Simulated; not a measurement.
H₂···CF₄ (SMILES [H][H].FC(F)(F)F)

```xyz
7

H     0.3641   -0.1694   -2.5288
H    -0.3469   -0.3948   -2.5048
F     0.4447   -1.0953    0.7300
C    -0.0034    0.1127    1.0063
F    -0.0211    0.2862    2.3130
F     0.7870    1.0118    0.4551
F    -1.2245    0.2487    0.5292
```

Geometry: PBE0-D4/def2-TZVP.

Theory: RKS PBE0-D4/def2-TZVPPD.

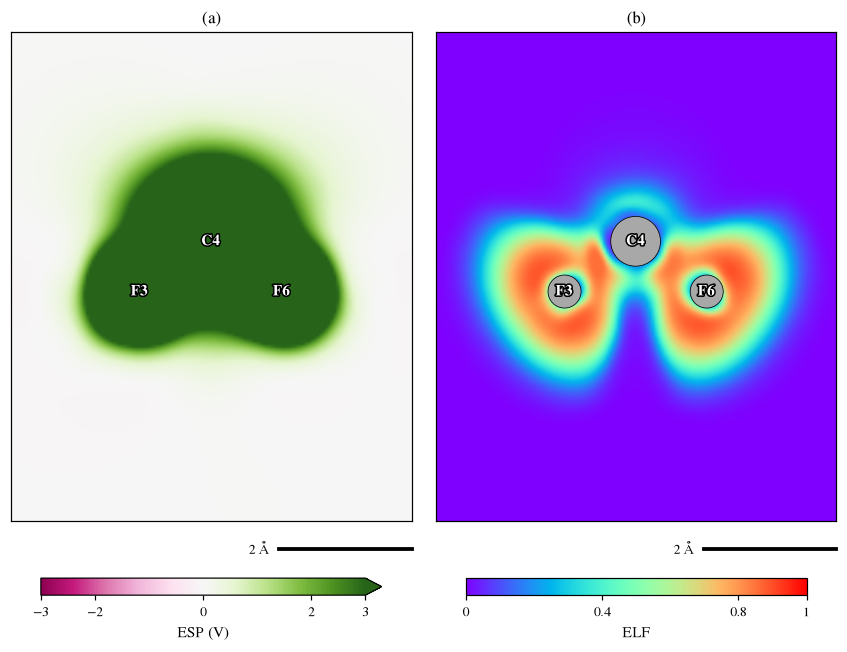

Figure 1. (a) molecular electrostatic potential; (b) ELF on the plane of atoms F3, C4 and F6. Grey discs cover the atomic cores in the ELF map.

> Interpret the plot.

The plane passes through F and C nuclei. C–F (1.32 Å): the ELF peaks at about 0.85 between the atoms: a shared but strongly polarised pair. The ELF also peaks beside F3 and F6, away from the bonds: lone-pair regions. The potential has no marked negative region in this plane.

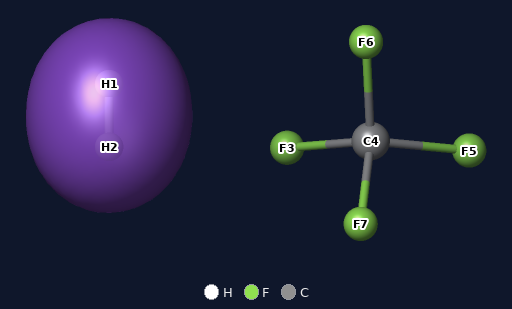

Figure 2. The HOMO at ±0.2 Å⁻³ᐟ² (orange and purple are the two phases), seen at a tilt.

> Where does this orbital lie, and at what energy?

It lies mainly on H1 (about 50 %) and H2 (about 50 %). Its energy is −12.01 eV.

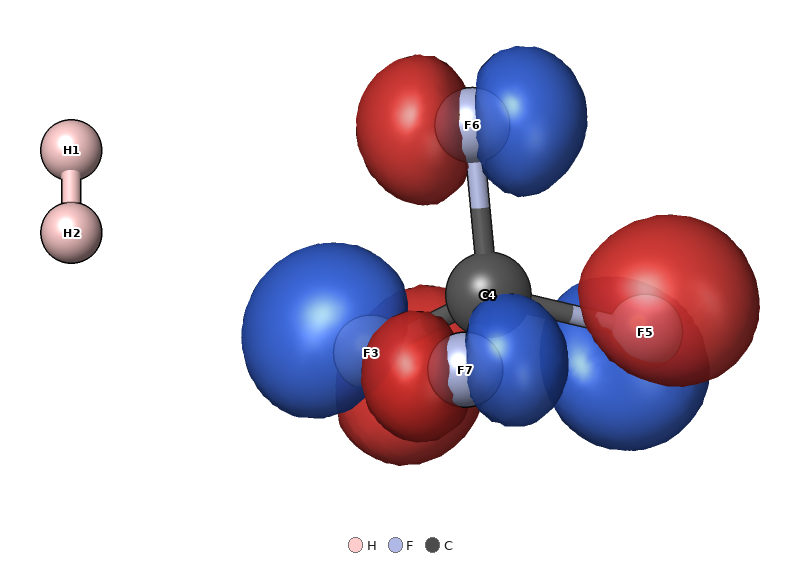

Figure 3. The HOMO−1 at ±0.15 Å⁻³ᐟ² (red and blue are the two phases), seen at a tilt.

> Where does this orbital lie, and at what energy?

By Hirshfeld shares it lies mainly on F3 (about 35 %), F5 (about 35 %), F6 (about 10 %) and F7 (about 10 %); largely a combination of lone pairs on F3, F5, F6 and F7. Its energy is −12.65 eV.

The PBE0-D4/def2-TZVPPD run behind this (7 atoms in its input) took 0.8 s (wall time) on 4 threads of AMD EPYC 9R45. Command: `dft run in.yaml --threads 4 --pin off --events-out ev --progress --plain --max-ram 9574MiB`. The host was shared with other jobs. The program was a development build.
